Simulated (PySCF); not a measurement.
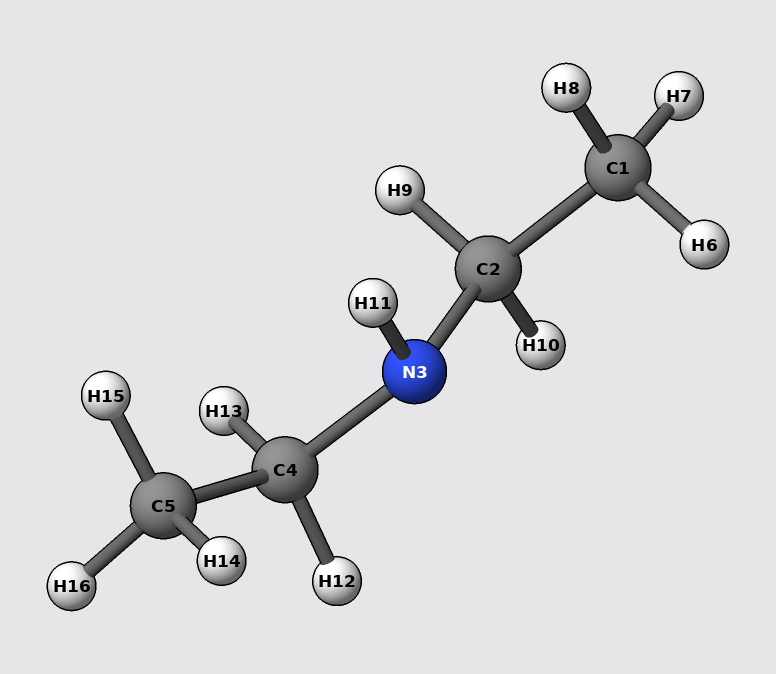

The questions are on isotropic NMR shieldings of the H atoms. Geometry: an image of a reaction path computed with GFN2-xTB, not a minimum. Properties computed with GIAO PBE0/pcSseg-1 NMR shielding, non-relativistic, gas phase (PySCF 2.14.0).

> Which H atom is the most shielded (lowest chemical shift)?

H11 (32.45 ppm).

> Which H atom is the least shielded (highest chemical shift)?

H12 (28.59 ppm).

> How wide is the range of H shifts?

3.86 ppm.

Give the isotropic NMR shieldings of the H atoms atom by atom.

| atom | σ (ppm) |
| --- | --- |
| H6 | 30.30 |
| H7 | 30.55 |
| H8 | 30.77 |
| H9 | 28.93 |
| H10 | 29.08 |
| H11 | 32.45 |
| H12 | 28.59 |
| H13 | 29.22 |
| H14 | 30.40 |
| H15 | 30.82 |
| H16 | 30.50 |

Time and hardware: the PBE0/pcSseg-1 NMR shielding run behind this (16 atoms in its input) needed 31 s of wall time on one thread (processor not recorded).
